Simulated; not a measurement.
**5-layer 1T-MgF2 (AA) in a perpendicular field**

Aim: how the 5-layer 1T-MgF2 (AA) screens a field along its normal, and what the field does to its bands. A positive field points along +c.

Program: an electronic-structure code. Level of theory: plane-wave DFT, LDA, built-in PAW. Results are calculated unless marked as measured.

### 1. Starting point

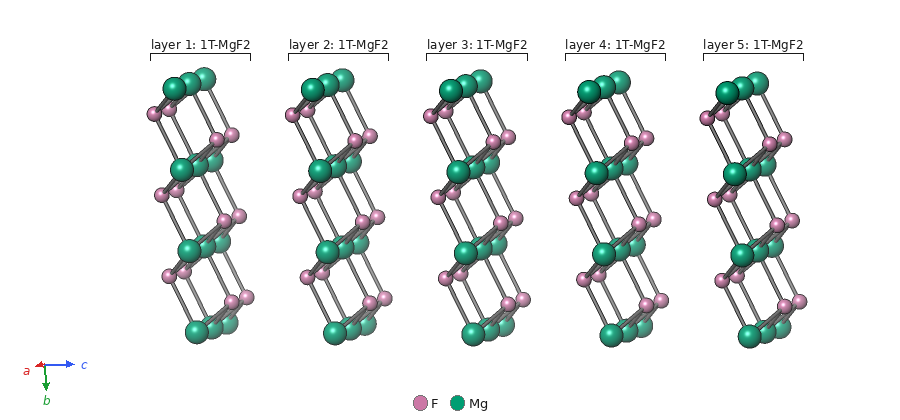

Start, viewed from the side, with the c axis across the page; fluorine pink, magnesium teal. 2×3×1 cells are drawn. Some periodic images of atoms are drawn too.

The cell holds 15 atoms: 10 F and 5 Mg. Cell: a = 3.100 Å, b = 3.100 Å, c = 70.444 Å, α = 90.0°, β = 90.0°, γ = 120.0°. Regions: layer 1: 1T-MgF2, 3 atoms (2 F and 1 Mg); layer 2: 1T-MgF2, 3 atoms (2 F and 1 Mg); layer 3: 1T-MgF2, 3 atoms (2 F and 1 Mg); layer 4: 1T-MgF2, 3 atoms (2 F and 1 Mg); layer 5: 1T-MgF2, 3 atoms (2 F and 1 Mg). Vacuum lies along c.

### 2. Relaxation

The starting cell is a guess, so the in-plane lattice and the atoms are relaxed first, with the slab cut off from its images along the normal.

File input.yaml:

```yaml
crystal:
  lattice:
    - [3.1, 0.0, 0.0]
    - [-1.55, 2.6846787517, 0.0]
    - [0.0, 0.0, 70.4442719131]
  atoms:
    - { symbol: F, position: [0.6666666667, 0.3333333333, 0.3598589255] }
    - { symbol: Mg, position: [0.0, 0.0, 0.3725558726] }
    - { symbol: F, position: [0.3333333333, 0.6666666667, 0.3852528196] }
    - { symbol: F, position: [0.6666666667, 0.3333333333, 0.4235809892] }
    - { symbol: Mg, position: [0.0, 0.0, 0.4362779363] }
    - { symbol: F, position: [0.3333333333, 0.6666666667, 0.4489748833] }
    - { symbol: F, position: [0.6666666667, 0.3333333333, 0.4873030529] }
    - { symbol: Mg, position: [0.0, 0.0, 0.5] }
    - { symbol: F, position: [0.3333333333, 0.6666666667, 0.5126969471] }
    - { symbol: F, position: [0.6666666667, 0.3333333333, 0.5510251167] }
    - { symbol: Mg, position: [0.0, 0.0, 0.5637220637] }
    - { symbol: F, position: [0.3333333333, 0.6666666667, 0.5764190108] }
    - { symbol: F, position: [0.6666666667, 0.3333333333, 0.6147471804] }
    - { symbol: Mg, position: [0.0, 0.0, 0.6274441274] }
    - { symbol: F, position: [0.3333333333, 0.6666666667, 0.6401410745] }
  periodic: [true, true, false]
kpoints:
  mp_grid: { grid: [12, 12, 1] }
hamiltonian:
  xc: lda
scf:
  occupations: { method: fermi_dirac, width: 0.05 }
  convergence: { dr2_threshold: 1.0e-09 }
relax:
  f_tol: 0.004
  max_steps: 90
  cell: {}
output:
  write_potential: true
  write_density: true
  volumetric_format: npy
```

On the command line:

```
> dft run input.yaml --threads 4 --pin off --max-ram 12288MiB --backend cpu --events-out ev --progress --plain --runs-dir out
```

Numbers of over 12 decimals in the logs are rounded to 6 here.

What it wrote:

```text
Warning: relax.cell: scf.convergence.dr2_threshold = 1e-9 eV is looser than the 1.69544838781e-10 eV advised for a relaxation that steers and ends on the stress (1e-10 eV for each atom of the cell: 15, times the square of relax.cell.stress_2d_tol = 0.05 N/m over 29.7 Å (the atoms' height at the walk's start and 5 Å past either face), 1.681e-2 GPa, over a crystal's default 0.05). What an SCF threshold leaves in a stress goes as its square root, and in the free energy as the threshold itself, and one threshold admits the most on a small cell: [figures from the program's tests cut] Set scf.convergence.dr2_threshold to 1.69544838781e-10 eV or tighter. [rest of the remark cut]
Engine: dft, aarch64-unknown-linux-gnu
Pseudopotentials: kind: paw
Pseudopotential: F, paw, valence charge 7, recommended cutoff 420 eV (normal), F.paw
Pseudopotential: Mg, paw, valence charge 10, recommended cutoff 420 eV (normal), Mg.paw
Functional definition: SPW92
  exchange = slater_x
  correlation = pw_c
Crystal: 15 atoms, lattice volume = 586.273 Å³
Basis set: ecut = 420 eV, 11407 PW (Γ)
Bands: 75, of which v1, the nominal top of the filled ones, is band 60 counted from 1 (59 counted from 0)
Symmetry: 12 space group operations
Space group: P-3m1 (ITA 164), of the structure as read, at distance tolerance 8.4e-5 Å
k-points: 19 of 144
Non-local potential: F, projectors of the file, l = 0: 2, l = 1: 2, l = 2: 1
Non-local potential: Mg, projectors of the file, l = 0: 3, l = 1: 2, l = 2: 1
PAW form: soft (Blöchl's): semilocal exchange-correlation on the pseudo side does not see the compensation charge
PAW frozen core: F, regenerated for the run's functional, and the local potential with it (the file was generated under x = pbe(κ = 0.804, μ = 0.219515), c = pbe(β = 0.066725))
PAW frozen core: Mg, regenerated for the run's functional, and the local potential with it (the file was generated under x = pbe(κ = 0.804, μ = 0.219515), c = pbe(β = 0.066725))
PAW one-centre angular grid: F, 110 points (default); XC on 64 Gauss nodes
PAW one-centre angular grid: Mg, 110 points (default); XC on 64 Gauss nodes
Initial density: superposition of atomic densities (neutral atoms: chi_scale 0, normalization atom), corrected by the library's trained network
Initial wavefunctions: pseudopotential atomic-orbital guess
Functional: x = slater, c = lda
SCF iter   1: F=—  HF=-17469.675329 eV  |F-HF|=—  |Δ(HF+E_count)|=         —  Δρ=1.06e-2  dr2=4.40e-1  ethr=1.77e-3  ⟨swp⟩=14.2  Hψ=8937  notcnv=0  defer=37
preconditioner: auto → Resta (q_TF=auto, 2.094 Å⁻¹)  ε∞=1.6  [insulator: Δε(μ)=6.406 eV  Ē_g=17.543 eV  σ=0.050 eV  W_gap=1.00  n_scr=46 (ndim 8)  ℏωp=13.7 eV  f_vac=0.689  D(μ)=0.00/eV (n_scr^D=0)  ε∞_Penn≈1.6  vacuum switching on, ρ_ref=2.2e-2 e/Å³]
SCF iter   2: F=—  HF=-17469.534901 eV  |F-HF|=—  |Δ(HF+E_count)|=   1.40e-1  Δρ=3.83e-3  dr2=2.89e-2  ethr=3.67e-4  ⟨swp⟩=3.3  Hψ=2791  notcnv=0  defer=182
SCF iter   3: F=—  HF=-17469.522863 eV  |F-HF|=—  |Δ(HF+E_count)|=   1.20e-2  Δρ=8.88e-4  dr2=2.79e-3  ethr=2.41e-5  ⟨swp⟩=3.3  Hψ=3129  notcnv=0  defer=182
SCF iter   4: F=—  HF=-17469.521840 eV  |F-HF|=—  |Δ(HF+E_count)|=   1.02e-3  Δρ=2.59e-4  dr2=1.49e-4  ethr=2.32e-6  ⟨swp⟩=2.8  Hψ=2701  notcnv=0  defer=182
SCF iter   5: F=—  HF=-17469.521802 eV  |F-HF|=—  |Δ(HF+E_count)|=   3.76e-5  Δρ=4.59e-5  dr2=8.00e-6  ethr=1.25e-7  ⟨swp⟩=2.8  Hψ=2321  notcnv=0  defer=182
SCF iter   6: F=—  HF=-17469.521929 eV  |F-HF|=—  |Δ(HF+E_count)|=   1.27e-4  Δρ=1.46e-5  dr2=5.81e-7  ethr=6.66e-9  ⟨swp⟩=3.0  Hψ=2947  notcnv=0  defer=182
SCF iter   7: F=—  HF=-17469.521929 eV  |F-HF|=—  |Δ(HF+E_count)|=   1.62e-7  Δρ=3.85e-6  dr2=4.56e-8  ethr=4.84e-10  ⟨swp⟩=2.8  Hψ=2724  notcnv=0  defer=182
SCF iter   8: F=—  HF=-17469.521929 eV  |F-HF|=—  |Δ(HF+E_count)|=   2.02e-9  Δρ=1.43e-6  dr2=6.44e-9  ethr=3.80e-11  ⟨swp⟩=3.1  Hψ=2611  notcnv=0  defer=182
SCF iter   9: F=-17469.521929 eV  HF=-17469.521929 eV  |F-HF|=2.18e-10  |Δ(HF+E_count)|=   1.41e-9  Δρ=2.97e-7  dr2=3.21e-10  ethr=1.00e-12  ⟨swp⟩=10.9  Hψ=10009  notcnv=0
SCF 1 converged in 9 iterations: F = -17469.521929 eV  dr2 = 3.21e-10
  greatest PAW one-centre occupation: 1.000 electrons in one spin orbital (limit 2), on the Mg atom at site 13 (counted from 0), in its partial waves of l = 1
relax step   1: F+E_penalty+E_count = -17469.52192914 eV  Δ(F+E_penalty+E_count) = +0.000e0 eV  max|allowed force component| = 3.683e-2 eV/Å  Δτ_max = 0.0000 Å  P = -9.889 N/m  Ω = 586.273 Å³  fix = [c, alpha, beta]  reactions: c -0.000 N/m  (9 SCF iters, accepted)
Crystal: 15 atoms, lattice volume = 573.171 Å³
Basis set: ecut = 420 eV, 11131 PW (Γ)
Initial density: handed on by an earlier stage of this run
Initial wavefunctions: those handed on with the density
iter 1 solved again at ethr=1.47e-4 eV; its pass at ethr=3.10e-3 eV (dr2=1.77e-1 eV) is discarded
SCF iter   1: F=—  HF=-17469.686081 eV  |F-HF|=—  |Δ(HF+E_count)|=         —  Δρ=6.73e-3  dr2=1.77e-1  ethr=1.47e-4  ⟨swp⟩=5.5  Hψ=8751  notcnv=0  defer=5
preconditioner: auto → Resta (q_TF=auto, 2.102 Å⁻¹)  ε∞=1.6  [insulator: Δε(μ)=6.810 eV  Ē_g=18.010 eV  σ=0.050 eV  W_gap=1.00  n_scr=46 (ndim 8)  ℏωp=13.9 eV  f_vac=0.692  D(μ)=0.00/eV (n_scr^D=0)  ε∞_Penn≈1.6  vacuum switching on, ρ_ref=2.4e-2 e/Å³]
SCF iter   2: F=—  HF=-17469.648759 eV  |F-HF|=—  |Δ(HF+E_count)|=   3.73e-2  Δρ=3.27e-3  dr2=3.06e-2  ethr=1.47e-4  ⟨swp⟩=4.2  Hψ=2797  notcnv=0  defer=24
SCF iter   3: F=—  HF=-17469.646706 eV  |F-HF|=—  |Δ(HF+E_count)|=   2.05e-3  Δρ=1.29e-3  dr2=5.52e-3  ethr=2.55e-5  ⟨swp⟩=3.6  Hψ=2992  notcnv=0  defer=51
SCF iter   4: F=—  HF=-17469.645473 eV  |F-HF|=—  |Δ(HF+E_count)|=   1.23e-3  Δρ=3.02e-4  dr2=2.75e-4  ethr=4.60e-6  ⟨swp⟩=2.7  Hψ=2370  notcnv=0  defer=51
SCF iter   5: F=—  HF=-17469.645476 eV  |F-HF|=—  |Δ(HF+E_count)|=   3.14e-6  Δρ=8.71e-5  dr2=2.82e-5  ethr=2.29e-7  ⟨swp⟩=3.0  Hψ=2506  notcnv=0  defer=51
SCF iter   6: F=—  HF=-17469.645477 eV  |F-HF|=—  |Δ(HF+E_count)|=   8.97e-7  Δρ=2.64e-5  dr2=1.41e-6  ethr=2.35e-8  ⟨swp⟩=2.6  Hψ=2524  notcnv=0  defer=53
SCF iter   7: F=—  HF=-17469.645596 eV  |F-HF|=—  |Δ(HF+E_count)|=   1.19e-4  Δρ=4.79e-6  dr2=8.02e-8  ethr=1.17e-9  ⟨swp⟩=2.7  Hψ=2564  notcnv=0  defer=60
SCF iter   8: F=—  HF=-17469.645596 eV  |F-HF|=—  |Δ(HF+E_count)|=   1.23e-8  Δρ=1.09e-6  dr2=3.99e-9  ethr=6.68e-11  ⟨swp⟩=2.9  Hψ=2557  notcnv=0  defer=60
SCF iter   9: F=—  HF=-17469.645596 eV  |F-HF|=—  |Δ(HF+E_count)|=  5.93e-10  Δρ=7.14e-7  dr2=1.62e-9  ethr=1.00e-12  ⟨swp⟩=11.0  Hψ=10129  notcnv=0
[...]
relax step   9: F+E_penalty+E_count = -17469.68903153 eV  Δ(F+E_penalty+E_count) = -5.055e-3 eV  max|allowed force component| = 1.461e-3 eV/Å  Δτ_max = 0.0048 Å  P = +0.037 N/m  Ω = 559.784 Å³  energy of the carried Pulay correction = +4.103e-3 eV  fix = [c, alpha, beta]  reactions: c +0.000 N/m  (7 SCF iters, accepted)
relax step  10: F+E_penalty+E_count = -17469.68902249 eV  Δ(F+E_penalty+E_count) = +9.039e-6 eV  max|allowed force component| = 8.375e-4 eV/Å  Δτ_max = 0.0108 Å  P = +0.006 N/m  Ω = 559.799 Å³  energy of the carried Pulay correction = +4.076e-3 eV  fix = [c, alpha, beta]  reactions: c +0.000 N/m  (8 SCF iters, accepted)
relax step  11: F+E_penalty+E_count = -17469.68515403 eV  Δ(F+E_penalty+E_count) = +3.868e-3 eV  max|allowed force component| = 7.924e-4 eV/Å  Δτ_max = 0.0000 Å  P = -0.060 N/m  Ω = 559.799 Å³  fix = [c, alpha, beta]  reactions: c -0.000 N/m  stress off target by 6.00e-2 N/m on what of the cell is left free  SCF on the basis re-selected at this cell (its energy is not comparable with the rows above)  (4 SCF iters)
relax step  12: F+E_penalty+E_count = -17469.68543530 eV  Δ(F+E_penalty+E_count) = -2.813e-4 eV  max|allowed force component| = 1.073e-4 eV/Å  Δτ_max = 0.0005 Å  P = -0.000 N/m  Ω = 559.646 Å³  energy of the carried Pulay correction = +2.764e-4 eV  fix = [c, alpha, beta]  reactions: c -0.000 N/m  (5 SCF iters, accepted)
iter 1 solved again at ethr=1.59e-7 eV; its pass at ethr=3.10e-3 eV (dr2=1.91e-4 eV) is discarded
SCF iter   1: F=—  HF=-17469.685005 eV  |F-HF|=—  |Δ(HF+E_count)|=         —  Δρ=2.61e-6  dr2=6.08e-9  ethr=1.59e-7  ⟨swp⟩=7.1  Hψ=15643  notcnv=0  defer=4
eigensolver tolerance schedule: the retry pair's looser diagonalisation over-reported the residual by 31417.33 of it (diagonalisation noise at an unbounded share of the residual, at the tolerance the schedule requests for it); recorded, not acted on — ethr = c·dr2/N_el stays at c = 1.0e-1
SCF iter   2: F=—  HF=-17469.685136 eV  |F-HF|=—  |Δ(HF+E_count)|=   1.31e-4  Δρ=1.20e-6  dr2=1.49e-9  ethr=5.07e-12  ⟨swp⟩=5.6  Hψ=5542  notcnv=0  defer=1
SCF iter   3: F=-17469.685136 eV  HF=-17469.685136 eV  |F-HF|=1.07e-9  |Δ(HF+E_count)|=  5.78e-10  Δρ=5.24e-7  dr2=2.64e-10  ethr=1.00e-12  ⟨swp⟩=22.1  Hψ=11568  notcnv=0
SCF 13 converged in 3 iterations: F = -17469.685136 eV  dr2 = 2.64e-10
relax step  13: F+E_penalty+E_count = -17469.68513627 eV  Δ(F+E_penalty+E_count) = +2.990e-4 eV  max|allowed force component| = 1.038e-4 eV/Å  Δτ_max = 0.0000 Å  P = -0.004 N/m  Ω = 559.646 Å³  fix = [c, alpha, beta]  reactions: c -0.000 N/m  stress off target by 3.74e-3 N/m on what of the cell is left free  SCF on the basis re-selected at this cell (its energy is not comparable with the rows above)  (3 SCF iters)
basis re-selected at this cell: Δ(F+E_penalty+E_count) = +2.990e-4 eV, ΔP = -0.003 N/m vs the last step (what re-selecting the basis moved, of the pressure what is left beyond the Pulay correction that the steps carried, after the strain that the cell walked since its last selection, with what the two solves' SCF thresholds leave and, on support functions, any second-order correction that the steps lacked; it is no m [...]
WARN: The output density's exchange-correlation potential varies sharply where the density is thin. Do not read a vacuum level from v_tot or v_xc, or from such a field of the output density. On a cell that repeats whose density bears no net charge and no dipole along the vacuum's axis use v_es (v_loc + v_h of the components); under efield.dipole_correction with no amplitude use v_es + v_field, which holds any externa [...]
SCF converged after 3 iterations
Free energy (F): -17469.685136 eV
Harris-Foulkes:  -17469.685136 eV  (|F-HF|=1.07e-9)
Internal energy: -17469.685136 eV  (E = F + TS)
E sigma→0 (E₀):  -17469.685136 eV
Fermi energy:    -6.276558 eV
--- Per-component energies (eV) ---
  E_band       = -3489.703676
  E_kinetic    = 2456.231181
  E_local      = -1762724.761424  (includes V_loc(G=0)·N_el)
  E_nonlocal   = 1236.587847
  E_hartree    = 878781.059542
  E_xc         = -932.204060
  E_vxc        = -1207.828452  (∫ρ·V_xc dr)
  E_paw        = -3232.220899  (= ΣΔE_a)
  E_vpaw       = -812.070528  (= ΣTr[D̂ρ^β])
  E_aug_tail   = 0.020283  (compensation charges beyond the density's cutoff)
  E_ewald      = 866943.717480
  E_core_change = 1.884914  (= ΣΔE_core)
  E_smearing   = -0.000000  (= −TS)
  E_closure    = 0.000000  (closes the sum)
  Σ components = -17469.685136   (vs F -17469.685136, Δ=0.00e0)
--- Forces (eV/Å), atoms counted from 1 ---
  atom   1  F      0.00000000    -0.00000000    -0.00009552
  atom   2  Mg    -0.00000000     0.00000000     0.00000637
  atom   3  F     -0.00000000     0.00000000     0.00010155
  atom   4  F      0.00000000    -0.00000000    -0.00010376
  atom   5  Mg     0.00000000     0.00000000    -0.00001634
  atom   6  F      0.00000000     0.00000000     0.00008762
  atom   7  F      0.00000000    -0.00000000    -0.00003165
  atom   8  Mg     0.00000000    -0.00000000     0.00000000
  atom   9  F      0.00000000     0.00000000     0.00003165
  atom  10  F      0.00000000    -0.00000000    -0.00008762
  atom  11  Mg     0.00000000     0.00000000     0.00001634
  atom  12  F     -0.00000000     0.00000000     0.00010376
  atom  13  F      0.00000000    -0.00000000    -0.00010155
  atom  14  Mg     0.00000000    -0.00000000    -0.00000637
  atom  15  F      0.00000000     0.00000000     0.00009552
  max |Σ_I F_I| component: 3.47e-18 eV/Å
--- 2D stress c σ (N/m, compression-positive) ---
       -0.003744       0.000000       0.000000
        0.000000      -0.003744      -0.000000
        0.000000      -0.000000      -0.000000
  P = ½ c Tr σ = -0.0037 N/m
--- Band table (eV; the first three rows and the last of 19) ---
  k-point 0: bands = [... 56 lower, -10.4864, -10.3479, -10.0581, -9.8560, -2.8791, -2.6321, -2.2384, -1.7283 (-1.7283°), ... 11 higher]
  k-point 1: bands = [... 56 lower, -10.4280, -10.2129, -9.9980, -9.8410, -2.6046, -2.3729, -2.0013, -1.5159 (-1.5159°), ... 11 higher]
  k-point 2: bands = [... 56 lower, -10.2510, -10.0862, -9.9441, -9.8486, -1.8742, -1.6772, -1.3576 (-1.3576°), -0.9338 (-0.9338°), ... 11 higher]
  k-point 18: bands = [... 56 lower, -10.2852, -10.2852, -10.2004, -10.2004, 2.8818, 2.9887, 3.1510, 3.3299, ... 11 higher]
  ° read free of the cell's end (the report's vacuum.weakly_bound_levels)
  °? not known for the slab's own: over its row's bound_up_to_ev there, or no deeper under its free states than its continued_xc_part_ev in size
--- Relaxed structure (10 steps of the walk, 10 accepted, 3 SCFs on fresh bases) ---
  F+E_penalty+E_count = -17469.68513627 eV   max|allowed force component| = 1.038e-4 eV/Å   (the final SCF, on the basis selected at the relaxed cell)
  cell:  # Å, volume = 559.6458 Å³
    - [3.028785, 0, 0]
    - [-1.514393, 2.623005, 0]
    - [0, 0, 70.4442719131]
  atoms:
    - { symbol: F, position: [0.666667, 0.333333, 0.367093] }
    - { symbol: Mg, position: [1.2819157340061074e-17, 0, 0.380178] }
    - { symbol: F, position: [0.333333, 0.666667, 0.393270] }
    - { symbol: F, position: [0.666667, 0.333333, 0.426976] }
    - { symbol: Mg, position: [6.375722800276451e-18, 0, 0.440069] }
    - { symbol: F, position: [0.333333, 0.666667, 0.453162] }
    - { symbol: F, position: [0.666667, 0.333333, 0.486907] }
    - { symbol: Mg, position: [0, 0, 0.500000] }
    - { symbol: F, position: [0.333333, 0.666667, 0.513093] }
    - { symbol: F, position: [0.666667, 0.333333, 0.546838] }
    - { symbol: Mg, position: [-6.3757228002764936e-18, 0, 0.559931] }
    - { symbol: F, position: [0.333333, 0.666667, 0.573024] }
    - { symbol: F, position: [0.666667, 0.333333, 0.606730] }
    - { symbol: Mg, position: [-1.2819157340061117e-17, 0, 0.619822] }
    - { symbol: F, position: [0.333333, 0.666667, 0.632907] }
```

It took 3.1 min on 4 threads of Arm Neoverse V1, shared host; peak memory 1.5 GiB.

Relaxation path:

```tsv
step	energy less that of the first step (eV)	largest force component (eV/Å)	volume (Å³)
1	0.0000	0.0368	586.27
2	-0.1237	0.1093	573.17
3	-0.1916	0.0277	559.17
4	-0.1953	0.0183	559.68
5	-0.1950	0.0292	561.48
6	-0.1939	0.0028	562.29
7	-0.1943	0.0006	562.08
8*	-0.1620	0.0008	562.08
9	-0.1671	0.0015	559.78
10	-0.1671	0.0008	559.80
11*	-0.1632	0.0008	559.80
12	-0.1635	0.0001	559.65
13*	-0.1632	0.0001	559.65
```

Relaxation steps marked * repeat the geometry before them on a plane-wave basis chosen anew for their cell, so energy and pressure can jump there.

Forces are held to the 12 operations that the run works with; a distortion that breaks them can't arise in this run.

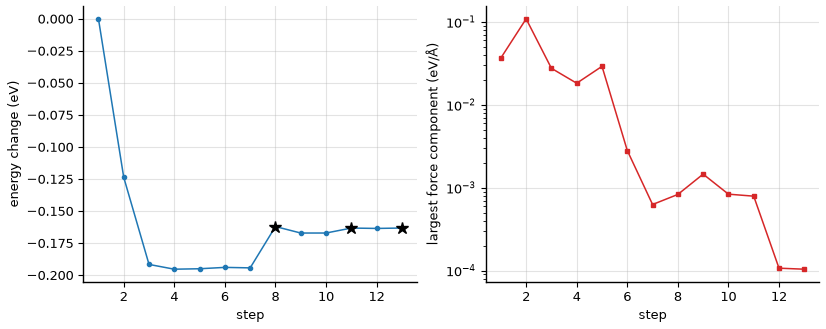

Energy and largest force along the relaxation. Stars mark steps on a basis chosen anew.

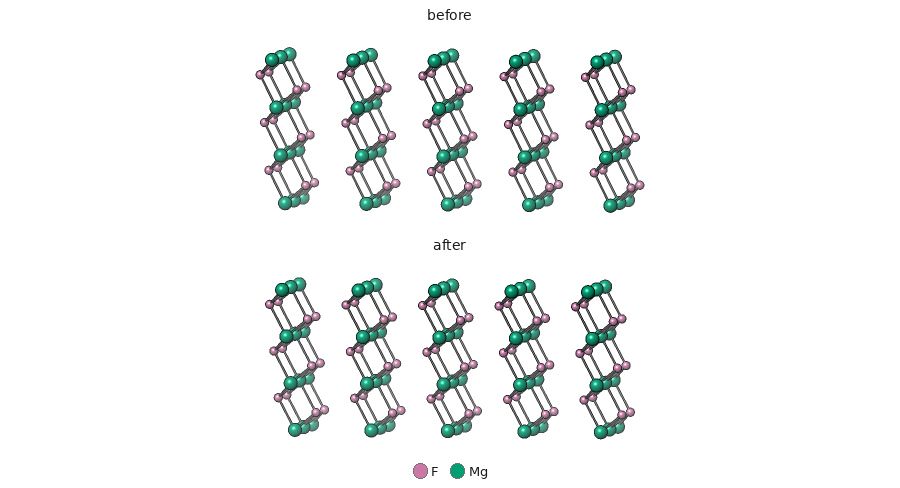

Before and after, at one scale.

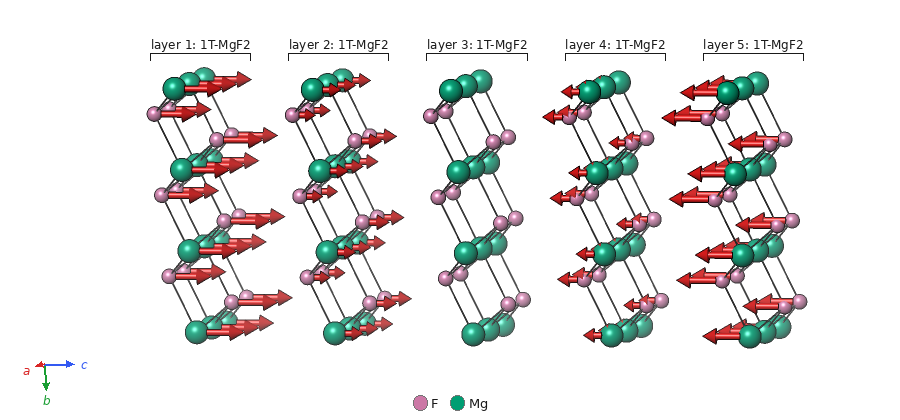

Displacements in the relaxation, exaggerated, measured against the changing cell; the longest in the cell stands for 0.56 Å. 2×3×1 cells are drawn. Some periodic images of atoms are drawn too.

```tsv
cell as run	before	after	change
a (Å)	3.100	3.029	-2.3 %
b (Å)	3.100	3.029	-2.3 %
```

The atoms that moved most (Å, along periodic axes as changes of fractional coordinates times the final cell, across vacuum about the mean position):

```tsv
atom	dx	dy	dz	length
F13	0.000	0.000	-0.565	0.565
F3	0.000	0.000	0.565	0.565
Mg14	0.000	0.000	-0.537	0.537
Mg2	0.000	0.000	0.537	0.537
F15	0.000	0.000	-0.510	0.510
F1	0.000	0.000	0.510	0.510
F10	0.000	0.000	-0.295	0.295
F6	0.000	0.000	0.295	0.295
```

Final coordinates:

```cif
data_structure
_symmetry_space_group_name_H-M 'P 1'
_symmetry_Int_Tables_number 1
_cell_length_a 3.0288
_cell_length_b 3.0288
_cell_length_c 70.4443
_cell_angle_alpha 90.000
_cell_angle_beta 90.000
_cell_angle_gamma 120.000
_cell_volume 559.65
loop_
_atom_site_label
_atom_site_type_symbol
_atom_site_fract_x
_atom_site_fract_y
_atom_site_fract_z
_atom_site_occupancy
F1 F 0.66667 0.33333 0.36709 1
Mg2 Mg 0.00000 0.00000 0.38018 1
F3 F 0.33333 0.66667 0.39327 1
F4 F 0.66667 0.33333 0.42698 1
Mg5 Mg 0.00000 0.00000 0.44007 1
F6 F 0.33333 0.66667 0.45316 1
F7 F 0.66667 0.33333 0.48691 1
Mg8 Mg 0.00000 0.00000 0.50000 1
F9 F 0.33333 0.66667 0.51309 1
F10 F 0.66667 0.33333 0.54684 1
Mg11 Mg 0.00000 0.00000 0.55993 1
F12 F 0.33333 0.66667 0.57302 1
F13 F 0.66667 0.33333 0.60673 1
Mg14 Mg 0.00000 0.00000 0.61982 1
F15 F 0.33333 0.66667 0.63291 1
```

Numbers from this step:

| Property | Result |
| --- | --- |
| gap on the k-mesh | 6.961 eV |

The lattice constant a goes from 3.100 to 3.029 Å.

[end of part 1 of 4]

[Logs are printed without paths, hosts, clocks, repeated set-up lines and the standing remarks that a program may print on its own settings, such as how far it seeks lower states.]

[Hosts, paths, dates, database ids (printed as entryN), source tags and the programs' standing remarks are cut or masked in the printed files.]

[Maps of the electrostatic potential energy from the program leave out the sawtooth potential of an applied field or a dipole correction, so their vacuum need not be flat; planar profiles and work functions include it.]
